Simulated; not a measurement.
```yaml
atoms:
  - { symbol: B, position_ang: [0.0801, -0.4631, 0.1917] }
  - { symbol: Cl, position_ang: [-0.2082, -0.6160, 1.9970] }
  - { symbol: O, position_ang: [1.3655, -0.4614, -0.2306] }
  - { symbol: H, position_ang: [1.4168, -0.4134, -1.2039] }
  - { symbol: O, position_ang: [-0.9717, -0.4118, -0.6780] }
  - { symbol: H, position_ang: [-1.8287, -0.4707, -0.2198] }
  - { symbol: H, position_ang: [0.1023, 1.9302, 0.3664] }
  - { symbol: H, position_ang: [-0.0397, 1.7779, 1.0571] }
```

Not at a stationary point (largest force 1.9 eV/Å).

Level of theory: RKS PBE-D4/def2-SVP.

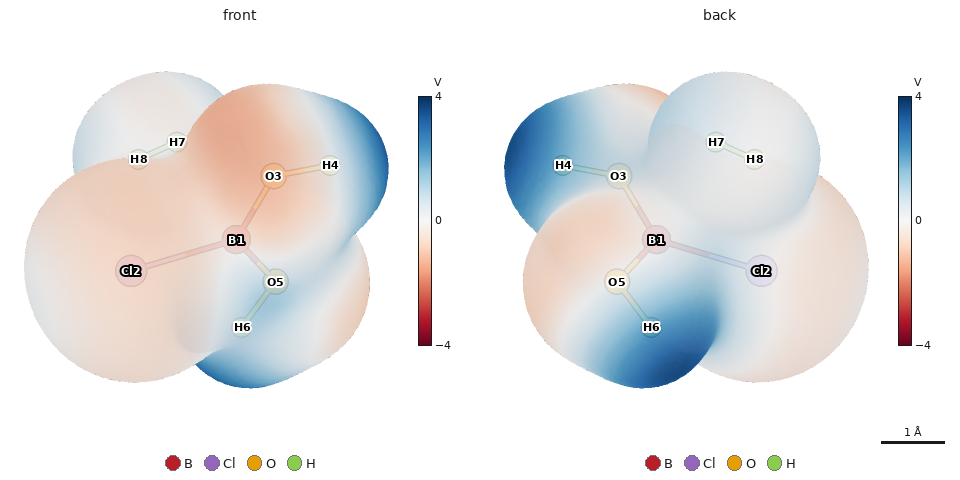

BClH2O2···H2. The electrostatic potential painted on the density surface at 0.004 e/bohr³, seen from the front and from behind; the colour scale runs from red (negative) to blue (positive).

Describe the electrostatic potential map.

The most negative region (about −1.4 V, or −32 kcal/mol for a unit charge) lies over O3, the most positive (about +3.5 V, or +81 kcal/mol for a unit charge) over H4 and H6. O3 is a likely acceptor of a hydrogen bond.

Time and hardware: the PBE-D4/def2-SVP relaxation behind this (8 atoms in its input) took 27 s (wall time) on one thread of Arm Neoverse V1, with a peak memory of 0.14 GiB. The host was shared with other jobs. The program was a development build.
